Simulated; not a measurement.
**Ba on W(110): change of the work function**

How does Ba on the hollow site change the work function of W(110) as the layer fills?

Program: an electronic-structure code. Level of theory: plane-wave DFT, PBE, built-in PAW. Results are calculated unless marked as measured.

### 1. Set-up

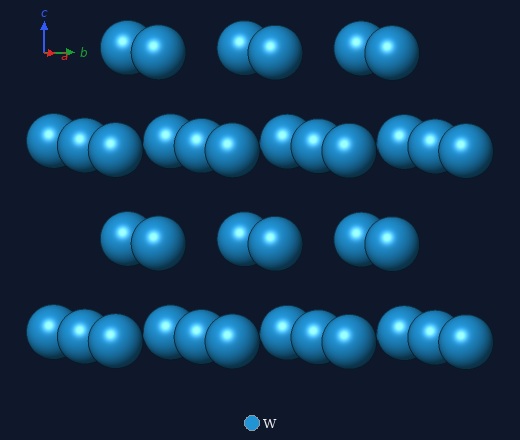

Start, viewed from the side, with the c axis up; tungsten blue. 2×3×1 cells are drawn. Some periodic images of atoms are drawn too.

The cell holds 4 atoms: 4 W. Cell: a = 2.737 Å, b = 2.737 Å, c = 24.703 Å, α = 90.0°, β = 90.0°, γ = 70.5°. Vacuum lies along c.

Coordinates:

```cif
data_structure
_symmetry_space_group_name_H-M 'P 1'
_symmetry_Int_Tables_number 1
_cell_length_a 2.7366
_cell_length_b 2.7366
_cell_length_c 24.7034
_cell_angle_alpha 90.000
_cell_angle_beta 90.000
_cell_angle_gamma 70.529
_cell_volume 174.43
loop_
_atom_site_label
_atom_site_type_symbol
_atom_site_fract_x
_atom_site_fract_y
_atom_site_fract_z
_atom_site_occupancy
W1 W 0.00000 0.00000 0.36432 1
W2 W 0.50000 0.50000 0.45477 1
W3 W 0.00000 0.00000 0.54523 1
W4 W 0.50000 0.50000 0.63568 1
```

### 2. The clean slab

The bare slab comes first, as the zero from which every change is counted. The two lowest layers are held at bulk places and the upper ones relax. The dipole correction removes the false field that a one-sided slab makes across the periodic vacuum, so each face gets a flat vacuum level of its own.

File input.yaml:

```yaml
crystal:
  lattice:
    - [2.2344574285, -1.58, 0.0]
    - [2.2344574285, 1.58, 0.0]
    - [0.0, 0.0, 24.7033722856]
  atoms:
    - { symbol: W, position: [0.0, 0.0, 0.3643227287] }
    - { symbol: W, position: [0.5, 0.5, 0.4547742429] }
    - { symbol: W, position: [0.0, 0.0, 0.5452257571] }
    - { symbol: W, position: [0.5, 0.5, 0.6356772713] }
kpoints:
  mp_grid: { grid: [12, 12, 1] }
hamiltonian:
  xc: pbe
scf:
  occupations: { method: fermi_dirac, width: 0.1 }
  convergence: { dr2_threshold: 1.0e-08 }
efield:
  axis: 3
  dipole_correction: true
  ramp_position: 0.97
  ramp_width: 0.06
relax:
  f_tol: 0.02
  max_steps: 60
  constraints: [{ sites: [0, 1] }]
output:
  write_potential: true
  write_density: true
  volumetric_format: npy
```

The run is started by

```bash
dft run input.yaml --threads 4 --pin off --max-ram 16384MiB --backend cpu --events-out ev --progress --plain --runs-dir out
```

Numbers of over 12 decimals in the logs are rounded to 6 here.

Output:

```text
Engine: dft, aarch64-unknown-linux-gnu
Pseudopotentials: kind: paw
Pseudopotential: W, paw, valence charge 14, recommended cutoff 420 eV (normal), W.paw
Functional definition: PBE
  parameter kappa = 0.804
  parameter beta = 0.066725
  exchange = pbe_x(kappa = kappa, mu = beta*pi^2/3)
  correlation = pbe_c(beta = beta)
Crystal: 4 atoms, lattice volume = 174.428 Å³
Basis set: ecut = 420 eV, 3461 PW (Γ), exchange–correlation on 40×40×360 points (8 copies of the dense FFT grid, shifted against one another)
Bands: 34, of which v1, the nominal top of the filled ones, is band 28 counted from 1 (27 counted from 0)
Symmetry: 4 space group operations
k-points: 43 of 144
Non-local potential: W, projectors of the file, l = 0: 3, l = 1: 2, l = 2: 2, l = 3: 1
PAW form: soft (Blöchl's): semilocal exchange-correlation on the pseudo side does not see the compensation charge
PAW one-centre angular grid: W, 590 points (default); XC on 64 Gauss nodes
Initial density: superposition of atomic densities (neutral atoms: chi_scale 0, normalization atom), corrected by the library's trained network
Initial wavefunctions: pseudopotential atomic-orbital guess
Functional: x = pbe(κ = 0.804, μ = 0.219515), c = pbe(β = 0.066725)
SCF iter   1: F=—  HF=-41536.547941 eV  |F-HF|=—  |Δ(HF+E_count)|=         —  Δρ=9.69e-3  dr2=1.99e0  ethr=1.77e-3  p=0.000 e·Å  D=4.83e-14 V/Å  ΔV_dip=-0.00 eV  dr2_dipole=2.75e-7  V_vac-E_F(+/−)=5.06/5.06 eV  ⟨swp⟩=7.9  Hψ=15776  notcnv=0  defer=16
efield: sawtooth ramp at fractional position 0.9700 (set: `efield.ramp_position`, or a place that a band, a saddle search or an elastic batch's reference lends), width 0.0600; the density the first Hamiltonian is built on has a dipole p = 0.000 e·Å; the dipole correction subtracts the counter field D = 4.83e-14 V/Å, which shifts the + side's vacuum level by -0.00 eV against the − side's; the planar-averaged density in the ramp window peaks in size at 1.1e-5 e/Å³
automatic band count: the SCF goes on with 40 bands, as 34 were too few: the levels above may hold too much charge
preconditioner: auto → LDOS  [metal: Δε(μ)=0.044 eV  Ē_g=6.098 eV  σ=0.100 eV  W_gap=0.11  n_scr=16 (ndim 8)  ℏωp=13.8 eV  f_vac=0.562  D(μ)=3.18/eV (n_scr^D=14)  β→1.0]
SCF iter   2: F=—  HF=-41536.463454 eV  |F-HF|=—  |Δ(HF+E_count)|=   8.45e-2  Δρ=3.80e-3  dr2=1.53e-1  ethr=1.77e-3  p=-0.000 e·Å  D=-1.41e-5 V/Å  ΔV_dip=0.00 eV  dr2_dipole=9.40e-8  V_vac-E_F(+/−)=4.91/4.91 eV  ⟨swp⟩=2.0  Hψ=2409  notcnv=0  defer=46
SCF iter   3: F=—  HF=-41536.454051 eV  |F-HF|=—  |Δ(HF+E_count)|=   9.40e-3  Δρ=7.33e-4  dr2=4.77e-3  ethr=2.73e-4  p=-0.000 e·Å  D=-5.84e-6 V/Å  ΔV_dip=0.00 eV  dr2_dipole=2.39e-8  V_vac-E_F(+/−)=4.90/4.90 eV  ⟨swp⟩=1.9  Hψ=2195  notcnv=0  defer=48
SCF iter   4: F=—  HF=-41536.453645 eV  |F-HF|=—  |Δ(HF+E_count)|=   4.05e-4  Δρ=2.26e-4  dr2=2.83e-4  ethr=8.51e-6  p=-0.000 e·Å  D=-2.80e-6 V/Å  ΔV_dip=0.00 eV  dr2_dipole=3.72e-9  V_vac-E_F(+/−)=4.90/4.90 eV  ⟨swp⟩=2.2  Hψ=2210  notcnv=0  defer=48
SCF iter   5: F=—  HF=-41536.453613 eV  |F-HF|=—  |Δ(HF+E_count)|=   3.19e-5  Δρ=8.21e-5  dr2=9.88e-6  ethr=5.05e-7  p=-0.000 e·Å  D=-1.59e-6 V/Å  ΔV_dip=0.00 eV  dr2_dipole=4.22e-10  V_vac-E_F(+/−)=4.90/4.90 eV  ⟨swp⟩=2.8  Hψ=2489  notcnv=0  defer=48
SCF iter   6: F=—  HF=-41536.453677 eV  |F-HF|=—  |Δ(HF+E_count)|=   6.37e-5  Δρ=1.85e-5  dr2=1.78e-6  ethr=1.76e-8  p=-0.000 e·Å  D=-3.90e-7 V/Å  ΔV_dip=0.00 eV  dr2_dipole=1.89e-13  V_vac-E_F(+/−)=4.90/4.90 eV  ⟨swp⟩=3.0  Hψ=2817  notcnv=0  defer=46
SCF iter   7: F=—  HF=-41536.453677 eV  |F-HF|=—  |Δ(HF+E_count)|=   1.78e-7  Δρ=5.89e-6  dr2=9.96e-8  ethr=3.18e-9  p=-0.000 e·Å  D=-1.01e-7 V/Å  ΔV_dip=0.00 eV  dr2_dipole=4.45e-13  V_vac-E_F(+/−)=4.90/4.90 eV  ⟨swp⟩=2.1  Hψ=2209  notcnv=0  defer=46
SCF iter   8: F=—  HF=-41536.453677 eV  |F-HF|=—  |Δ(HF+E_count)|=   1.72e-7  Δρ=2.08e-6  dr2=1.13e-8  ethr=1.79e-11  p=-0.000 e·Å  D=-4.92e-8 V/Å  ΔV_dip=0.00 eV  dr2_dipole=1.60e-13  V_vac-E_F(+/−)=4.90/4.90 eV  ⟨swp⟩=12.3  Hψ=12544  notcnv=0
SCF iter   9: F=-41536.453677 eV  HF=-41536.453677 eV  |F-HF|=3.00e-9  |Δ(HF+E_count)|=   2.46e-9  Δρ=6.34e-7  dr2=1.01e-9  ethr=1.79e-11  p=-0.000 e·Å  D=-1.29e-8 V/Å  ΔV_dip=0.00 eV  dr2_dipole=2.00e-15  V_vac-E_F(+/−)=4.90/4.90 eV  ⟨swp⟩=10.8  Hψ=10717  notcnv=0
SCF 1 converged in 9 iterations: F = -41536.453677 eV  dr2 = 1.01e-9
  greatest PAW one-centre occupation: 1.000 electrons in one spin orbital (limit 2), on the W atom at site 0 (counted from 0), in its partial waves of l = 0
relax step   1: F+E_penalty+E_count = -41536.45367728 eV  Δ(F+E_penalty+E_count) = +0.000e0 eV  max|allowed force component| = 6.535e-1 eV/Å  Δτ_max = 0.0000 Å  (9 SCF iters, accepted)
Bands: 40, of which v1, the nominal top of the filled ones, is band 28 counted from 1 (27 counted from 0)
Initial density: handed on by an earlier stage of this run
Initial wavefunctions: those handed on with the density
iter 1 solved again at ethr=9.58e-4 eV; its pass at ethr=3.10e-3 eV (dr2=5.36e-1 eV) is discarded
SCF iter   1: F=—  HF=-41536.451066 eV  |F-HF|=—  |Δ(HF+E_count)|=         —  Δρ=7.55e-3  dr2=5.51e-1  ethr=9.58e-4  p=-0.000 e·Å  D=-4.95e-7 V/Å  ΔV_dip=0.00 eV  dr2_dipole=8.25e-2  V_vac-E_F(+/−)=4.92/4.92 eV  ⟨swp⟩=1.6  Hψ=6453  notcnv=0  defer=49
efield: sawtooth ramp at fractional position 0.9700 (set: `efield.ramp_position`, or a place that a band, a saddle search or an elastic batch's reference lends), width 0.0600; the density the first Hamiltonian is built on has a dipole p = -0.000 e·Å; the dipole correction subtracts the counter field D = -4.95e-7 V/Å, which shifts the + side's vacuum level by +0.00 eV against the − side's; the planar-averaged density in the ramp window peaks in size at 4.2e-6 e/Å³
preconditioner: auto → LDOS  [metal: Δε(μ)=0.008 eV  Ē_g=6.108 eV  σ=0.100 eV  W_gap=0.02  n_scr=16 (ndim 8)  ℏωp=13.8 eV  f_vac=0.561  D(μ)=3.03/eV (n_scr^D=12)  β→1.0]
SCF iter   2: F=—  HF=-41536.439070 eV  |F-HF|=—  |Δ(HF+E_count)|=   1.20e-2  Δρ=5.12e-3  dr2=1.98e-1  ethr=9.58e-4  p=0.007 e·Å  D=7.37e-3 V/Å  ΔV_dip=-0.18 eV  dr2_dipole=2.51e-3  V_vac-E_F(+/−)=4.72/4.90 eV  ⟨swp⟩=2.7  Hψ=2768  notcnv=0  defer=49
SCF iter   3: F=—  HF=-41536.411545 eV  |F-HF|=—  |Δ(HF+E_count)|=   2.75e-2  Δρ=1.14e-3  dr2=8.39e-3  ethr=3.53e-4  p=0.005 e·Å  D=5.11e-3 V/Å  ΔV_dip=-0.13 eV  dr2_dipole=6.86e-5  V_vac-E_F(+/−)=4.79/4.91 eV  ⟨swp⟩=2.4  Hψ=2949  notcnv=0  defer=49
[...]
SCF iter   4: F=—  HF=-41536.466251 eV  |F-HF|=—  |Δ(HF+E_count)|=   1.02e-3  Δρ=1.79e-4  dr2=1.18e-4  ethr=9.14e-6  p=0.004 e·Å  D=3.68e-3 V/Å  ΔV_dip=-0.09 eV  dr2_dipole=5.75e-7  V_vac-E_F(+/−)=4.81/4.90 eV  ⟨swp⟩=2.5  Hψ=2483  notcnv=0  defer=49
SCF iter   5: F=—  HF=-41536.466259 eV  |F-HF|=—  |Δ(HF+E_count)|=   8.38e-6  Δρ=5.43e-5  dr2=8.97e-6  ethr=2.11e-7  p=0.003 e·Å  D=3.19e-3 V/Å  ΔV_dip=-0.08 eV  dr2_dipole=8.65e-7  V_vac-E_F(+/−)=4.82/4.90 eV  ⟨swp⟩=2.2  Hψ=2723  notcnv=0  defer=49
SCF iter   6: F=—  HF=-41536.466316 eV  |F-HF|=—  |Δ(HF+E_count)|=   5.67e-5  Δρ=1.68e-5  dr2=2.41e-6  ethr=1.60e-8  p=0.003 e·Å  D=2.93e-3 V/Å  ΔV_dip=-0.07 eV  dr2_dipole=2.51e-8  V_vac-E_F(+/−)=4.83/4.90 eV  ⟨swp⟩=2.8  Hψ=3011  notcnv=0  defer=49
SCF iter   7: F=—  HF=-41536.466316 eV  |F-HF|=—  |Δ(HF+E_count)|=   9.86e-8  Δρ=6.68e-6  dr2=1.22e-7  ethr=4.30e-9  p=0.003 e·Å  D=2.81e-3 V/Å  ΔV_dip=-0.07 eV  dr2_dipole=1.62e-9  V_vac-E_F(+/−)=4.83/4.90 eV  ⟨swp⟩=2.0  Hψ=2145  notcnv=0  defer=49
SCF iter   8: F=—  HF=-41536.466316 eV  |F-HF|=—  |Δ(HF+E_count)|=   1.35e-7  Δρ=2.67e-6  dr2=2.97e-8  ethr=2.18e-10  p=0.003 e·Å  D=2.77e-3 V/Å  ΔV_dip=-0.07 eV  dr2_dipole=8.21e-10  V_vac-E_F(+/−)=4.83/4.90 eV  ⟨swp⟩=3.0  Hψ=3074  notcnv=0  defer=49
SCF iter   9: F=-41536.466316 eV  HF=-41536.466316 eV  |F-HF|=3.78e-9  |Δ(HF+E_count)|=   1.99e-8  Δρ=7.34e-7  dr2=1.32e-9  ethr=1.79e-11  p=0.003 e·Å  D=2.76e-3 V/Å  ΔV_dip=-0.07 eV  dr2_dipole=4.87e-13  V_vac-E_F(+/−)=4.83/4.90 eV  ⟨swp⟩=11.2  Hψ=11212  notcnv=0
SCF 3 converged in 9 iterations: F = -41536.466316 eV  dr2 = 1.32e-9
relax step   3: F+E_penalty+E_count = -41536.46631625 eV  Δ(F+E_penalty+E_count) = -1.264e-2 eV  max|allowed force component| = 9.000e-2 eV/Å  Δτ_max = 0.0345 Å  (9 SCF iters, accepted)
SCF iter   1: F=—  HF=-41536.467007 eV  |F-HF|=—  |Δ(HF+E_count)|=         —  Δρ=7.95e-4  dr2=4.51e-3  ethr=1.73e-4  p=0.003 e·Å  D=2.76e-3 V/Å  ΔV_dip=-0.07 eV  dr2_dipole=5.29e-4  V_vac-E_F(+/−)=4.83/4.90 eV  ⟨swp⟩=2.1  Hψ=2956  notcnv=0  defer=49
efield: sawtooth ramp at fractional position 0.9700 (set: `efield.ramp_position`, or a place that a band, a saddle search or an elastic batch's reference lends), width 0.0600; the density the first Hamiltonian is built on has a dipole p = 0.003 e·Å; the dipole correction subtracts the counter field D = 2.76e-3 V/Å, which shifts the + side's vacuum level by -0.07 eV against the − side's; the planar-averaged density in the ramp window peaks in size at 2.5e-6 e/Å³
preconditioner: auto → LDOS  [metal: Δε(μ)=0.042 eV  Ē_g=6.069 eV  σ=0.100 eV  W_gap=0.10  n_scr=16 (ndim 8)  ℏωp=13.8 eV  f_vac=0.561  D(μ)=3.08/eV (n_scr^D=14)  β→1.0]
SCF iter   2: F=—  HF=-41536.466780 eV  |F-HF|=—  |Δ(HF+E_count)|=   2.28e-4  Δρ=3.58e-4  dr2=1.22e-3  ethr=8.05e-6  p=0.002 e·Å  D=2.05e-3 V/Å  ΔV_dip=-0.05 eV  dr2_dipole=4.65e-5  V_vac-E_F(+/−)=4.85/4.90 eV  ⟨swp⟩=2.0  Hψ=2582  notcnv=0  defer=49
SCF iter   3: F=—  HF=-41536.466694 eV  |F-HF|=—  |Δ(HF+E_count)|=   8.63e-5  Δρ=1.37e-4  dr2=1.44e-4  ethr=2.17e-6  p=0.002 e·Å  D=2.31e-3 V/Å  ΔV_dip=-0.06 eV  dr2_dipole=1.26e-5  V_vac-E_F(+/−)=4.84/4.90 eV  ⟨swp⟩=2.0  Hψ=2277  notcnv=0  defer=49
SCF iter   4: F=—  HF=-41536.466671 eV  |F-HF|=—  |Δ(HF+E_count)|=   2.26e-5  Δρ=3.26e-5  dr2=6.82e-6  ethr=2.57e-7  p=0.002 e·Å  D=2.20e-3 V/Å  ΔV_dip=-0.05 eV  dr2_dipole=8.21e-7  V_vac-E_F(+/−)=4.84/4.90 eV  ⟨swp⟩=3.4  Hψ=3097  notcnv=0  defer=49
SCF iter   5: F=—  HF=-41536.466723 eV  |F-HF|=—  |Δ(HF+E_count)|=   5.19e-5  Δρ=1.10e-5  dr2=2.53e-7  ethr=1.22e-8  p=0.002 e·Å  D=2.19e-3 V/Å  ΔV_dip=-0.05 eV  dr2_dipole=5.45e-9  V_vac-E_F(+/−)=4.84/4.90 eV  ⟨swp⟩=2.5  Hψ=2375  notcnv=0  defer=49
SCF iter   6: F=—  HF=-41536.466723 eV  |F-HF|=—  |Δ(HF+E_count)|=   2.64e-7  Δρ=4.53e-6  dr2=3.51e-8  ethr=4.52e-10  p=0.002 e·Å  D=2.20e-3 V/Å  ΔV_dip=-0.05 eV  dr2_dipole=1.76e-10  V_vac-E_F(+/−)=4.84/4.90 eV  ⟨swp⟩=2.8  Hψ=3016  notcnv=0  defer=49
SCF iter   7: F=-41536.466723 eV  HF=-41536.466723 eV  |F-HF|=5.62e-9  |Δ(HF+E_count)|=   7.87e-8  Δρ=1.73e-6  dr2=9.37e-9  ethr=1.79e-11  p=0.002 e·Å  D=2.20e-3 V/Å  ΔV_dip=-0.05 eV  dr2_dipole=1.47e-12  V_vac-E_F(+/−)=4.84/4.90 eV  ⟨swp⟩=11.5  Hψ=11417  notcnv=0
SCF 4 converged in 7 iterations: F = -41536.466723 eV  dr2 = 9.37e-9
relax step   4: F+E_penalty+E_count = -41536.46672319 eV  Δ(F+E_penalty+E_count) = -4.069e-4 eV  max|allowed force component| = 1.129e-2 eV/Å  Δτ_max = 0.0139 Å  (7 SCF iters, accepted)
NSCF: frozen V_eff on 43 k-points
the band table was solved once a step of the walk had ended and its energy, with any forces and stress, was formed, with the checks that follow a solve (9077 applications of the Hamiltonian). They found nothing against the state; the energy, forces and stress were not computed again (output.eigenvalues in the input reference)
WARN: The output density's exchange-correlation potential varies sharply where the density is thin. Do not read a vacuum level from v_tot or v_xc, or from such a field of the output density. On a cell that repeats whose density bears no net charge and no dipole along the vacuum's axis use v_es (v_loc + v_h of the components); under efield.dipole_correction with no amplitude use v_es + v_field, which holds any externa [...]
SCF converged after 7 iterations
Free energy (F): -41536.466723 eV
Harris-Foulkes:  -41536.466723 eV  (|F-HF|=5.62e-9)
Internal energy: -41536.366955 eV  (E = F + TS)
E sigma→0 (E₀):  -41536.416839 eV
Entropy (-TS):   -0.099768 eV (-24.942 meV/atom)
Fermi energy:    5.203880 eV
Dipole field:    D = 0.002197 V/Å  (p = 0.002118 e·Å, saw-weighted, corrected)
Work function:   Φ+ = 4.8447 eV   Φ− = 4.8989 eV
Levels:          The Fermi level and band energies are counted from a zero that moves with the ramp; work functions are not
--- Per-component energies (eV) ---
  E_band       = -1291.057252
  E_kinetic    = 1792.505389
  E_local      = -71121.557986  (includes V_loc(G=0)·N_el)
  E_nonlocal   = 4.576205
  E_hartree    = 34741.224857
  E_xc         = -1063.352008
  E_vxc        = -949.335307  (∫ρ·V_xc dr)
  E_paw        = -34249.938996  (= ΣΔE_a)
  E_vpaw       = -499.704010  (= ΣTr[D̂ρ^β])
  E_aug_tail   = -0.000235  (compensation charges beyond the density's cutoff)
  E_efield     = 0.000002  (sawtooth field / dipole correction)
  E_vefield    = -0.001025  (∫n·V_field dr)
  E_ewald      = 28360.175817
  E_smearing   = -0.099768  (= −TS)
  E_closure    = 0.000000  (closes the sum)
  Σ components = -41536.466723   (vs F -41536.466723, Δ=0.00e0)
--- Forces (eV/Å), atoms counted from 1 ---
  atom   1  W      0.00000000     0.00000000     0.36117719
  atom   2  W      0.00000000    -0.00000000    -0.34159745
  atom   3  W      0.00000000    -0.00000000    -0.00830039
  atom   4  W      0.00000000    -0.00000000    -0.01129452
  max |Σ_I F_I| component: 1.52e-5 eV/Å
--- Band table (eV; the first three rows and the last of 43) ---
  k-point 0: bands = [... 24 lower, 3.7540, 3.7892, 3.9762, 4.5401, 4.8127, 5.7605, 6.0199, 6.9297, ... 8 higher]
  k-point 1: bands = [... 24 lower, 3.5720, 3.7614, 4.1231, 4.4811, 4.8136, 5.3411, 6.2452, 6.7515, ... 8 higher]
  k-point 2: bands = [... 24 lower, 3.3977, 3.5331, 3.9616, 4.3822, 4.9156, 5.2947, 6.6226, 6.6532, ... 8 higher]
  k-point 42: bands = [... 24 lower, 3.7933, 5.7375, 5.8442, 6.2645, 6.3571, 6.8712, 7.2505, 8.8378, ... 8 higher]
--- Relaxed structure (4 steps of the walk, 3 accepted, 0 SCFs on fresh bases) ---
  F+E_penalty+E_count = -41536.46672319 eV   max|allowed force component| = 1.129e-2 eV/Å
  atoms:
    - { symbol: W, position: [0.0, 0.0, 0.3643227287] }
    - { symbol: W, position: [0.5, 0.5, 0.4547742429] }
    - { symbol: W, position: [-6.653932873616286e-19, 6.653932873616286e-19, 0.546759] }
    - { symbol: W, position: [0.5, 0.5, 0.635499] }
```

It took 22 s on 4 threads of Arm Neoverse V2, shared host; peak memory 0.59 GiB.

Step by step:

```
step  energy less that of the first step (eV)  largest force component (eV/Å)
   1                                   0.0000                          0.6535
   2                                   0.0440                          1.3654
   3                                  -0.0126                          0.0900
   4                                  -0.0130                          0.0113
```

Relaxation step 2 was tried and not accepted.

The run keeps the 4 symmetry operations that it works with, so distortions that break them were not tested.

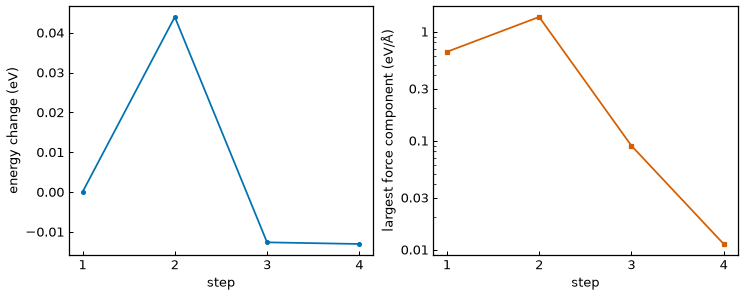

Energy and largest force along the relaxation.

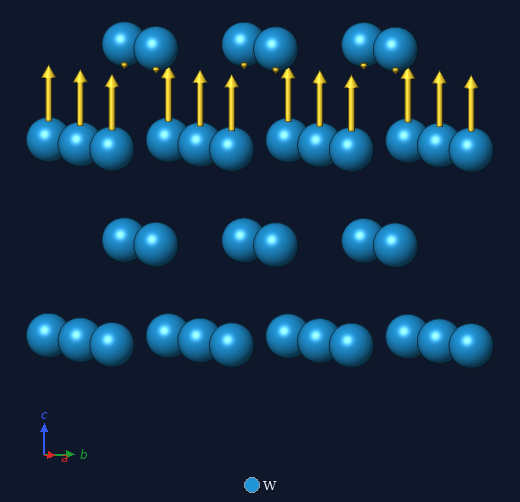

Displacements in the relaxation, exaggerated; the longest in the cell stands for 0.04 Å. 2×3×1 cells are drawn. Some periodic images of atoms are drawn too.

The atoms that moved most (Å):

```
atom     dx     dy     dz  length
  W3  0.000  0.000  0.038   0.038
```

Final coordinates:

```cif
data_structure
_symmetry_space_group_name_H-M 'P 1'
_symmetry_Int_Tables_number 1
_cell_length_a 2.7366
_cell_length_b 2.7366
_cell_length_c 24.7034
_cell_angle_alpha 90.000
_cell_angle_beta 90.000
_cell_angle_gamma 70.529
_cell_volume 174.43
loop_
_atom_site_label
_atom_site_type_symbol
_atom_site_fract_x
_atom_site_fract_y
_atom_site_fract_z
_atom_site_occupancy
W1 W 0.00000 0.00000 0.36432 1
W2 W 0.50000 0.50000 0.45477 1
W3 W 0.00000 0.00000 0.54676 1
W4 W 0.50000 0.50000 0.63550 1
```

Numbers from this step:

```
energy at zero smearing        : -41536.4168 eV
work function, upper face      : 4.845 eV
work function, lower face      : 4.899 eV
dipole along the normal        : 0.002118 e·Å
step between the vacuum levels : -0.05427 eV
```

Running mean over 2.234 Å of the planar mean; the ramp of the sawtooth is left out. Table of electron's electrostatic potential energy less the Fermi level by z:

```
z (Å)  electron's electrostatic potential energy less the Fermi level (eV)
    4                                                                 4.90
    5                                                                 4.89
    6                                                                 4.75
    7                                                                 3.30
    8                                                                -5.75
    9                                                                -12.2
   10                                                                -12.6
   11                                                                -12.7
   12                                                                -12.5
   13                                                                -12.6
   14                                                                -13.0
   15                                                                -12.9
   16                                                                -11.5
   17                                                                -2.27
   18                                                                 4.06
   19                                                                 4.78
   20                                                                 4.84
   21                                                                 4.84
```

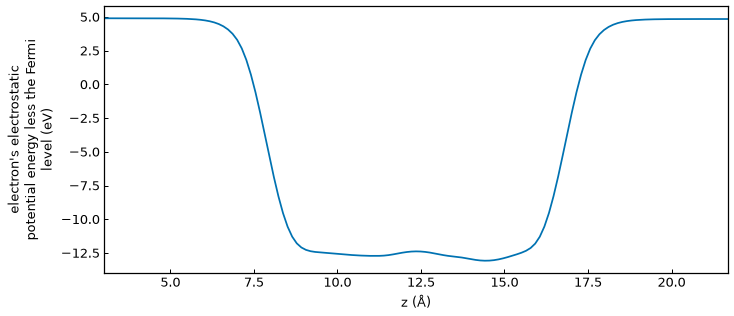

Electron's electrostatic potential energy less the Fermi level against z.

The relaxation took 4 steps and lowered the energy by 0.013 eV; the largest force on the free atoms ends at 0.011 eV/Å.

The work function of the upper face is 4.84 eV.

[end of part 1 of 4]

[Logs are printed without paths, hosts, clocks, repeated set-up lines and the standing remarks that a program may print on its own settings, such as how far it seeks lower states.]

[Hosts, paths, dates, database ids (printed as entryN), source tags and the programs' standing remarks are cut or masked in the printed files.]

[Maps of the electrostatic potential energy from the program leave out the sawtooth potential of an applied field or a dipole correction, so their vacuum need not be flat; planar profiles and work functions include it.]
